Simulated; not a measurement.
Input of the run:

```
crystal:
  lattice:
    - [-4.24749, 4.406686, 0.0318]
    - [-4.279126, 0.000164, 4.279179]
    - [-0.031721, 4.406765, 4.247622]
  atoms:
    - { symbol: C, position: [0.2398124515, 0.7458552276, 0.759919075] }
    - { symbol: C, position: [0.7586805535, 0.7459710875, 0.2409731087] }
    - { symbol: C, position: [0.2397495302, 0.2514312823, 0.7598884475] }
    - { symbol: C, position: [0.7586856404, 0.2513725409, 0.2410365566] }
    - { symbol: O, position: [0.7496371658, 0.7479894944, 0.7510172193] }
    - { symbol: O, position: [0.7322866323, 0.265731711, 0.7332721687] }
    - { symbol: O, position: [0.2579758453, 0.740068063, 0.2589368665] }
    - { symbol: O, position: [0.2451808187, 0.2525820985, 0.2463962245] }
    - { symbol: Ti, position: [0.4999560796, 0.9990664843, 0.0016957689] }
    - { symbol: Ti, position: [0.000506311, 0.9988320817, 0.5013168057] }
    - { symbol: Ti, position: [0.4996522667, 0.4962736613, 0.0017950625] }
    - { symbol: Ti, position: [0.0007428304, 0.4964678343, 0.5008228409] }
    - { symbol: Ti, position: [0.499464196, 0.4986680317, 0.4997719097] }
    - { symbol: Cr, position: [0.0184605219, 0.9792531494, 0.020532861], spin: -2.09 }
    - { symbol: Cr, position: [0.9985178636, 0.4999927639, 0.9988319887], spin: 1.83 }
    - { symbol: Nb, position: [0.4978189086, 0.9997198558, 0.4994843458] }
basis:
  ecutwfc: 420
kpoints:
  mp_grid: { grid: [6, 6, 6] }
hamiltonian:
  xc: pbe
scf:
  occupations: { method: gaussian, width: 0.1 }
  lower_state_search: "off"
  n_extra_bands: 9
output:
  forces: true
  stress: true
  eigenvalues: true
  populations: true
  dos:
    method: { smearing: { sigma: 0.1, scheme: gaussian } }
    projected: true
    de: 0.02
  write_density: true
  write_potential: true
  elf: true
  volumetric_format: npy
magnetization:
  spin_polarized: true
```

Launched with:
```bash
dft run input.yaml --threads 4 --pin off --max-ram 9216MiB --backend cpu --events-out ev --progress --plain --runs-dir out
```

What does the calculation give for the electronic structure?

It is a metal. The density of states at the Fermi level is about 9 per eV and cell (mean within 0.25 eV), or 0.57 per atom. By projected weight, the states within 0.3 eV of the Fermi level are Ti (45 %) and Cr (30 %). At the Fermi level spin up gives about 4.9 and spin down about 4.1 states per eV, a polarisation (up − down)/(up + down) of about 0.1.

The structure was built from a prototype or by substitution, so it need not be a known phase.

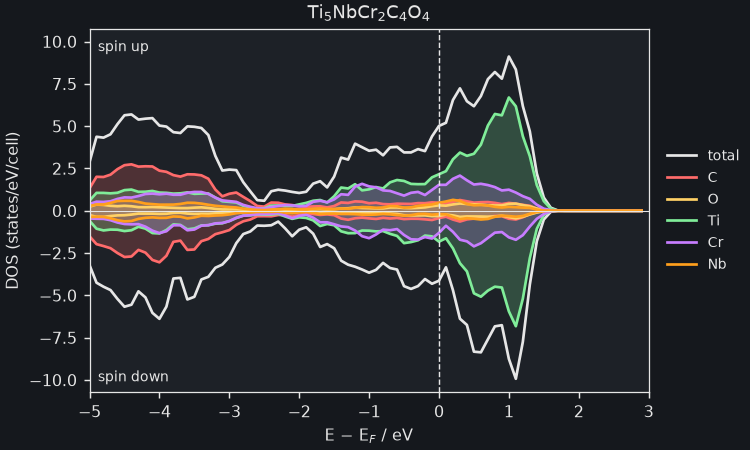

Density of states. Energies are counted from the Fermi level. The partial curves are projected on Löwdin-orthogonalised atomic shells. Spin-down states are drawn negative.

The PBE single point behind this (16 atoms in its input) took 4.6 min of wall time on 4 threads of AMD EPYC 7R43 (Zen 3), with a peak memory of 2.1 GiB. The host was shared, so the time is rough. The program was a development build.
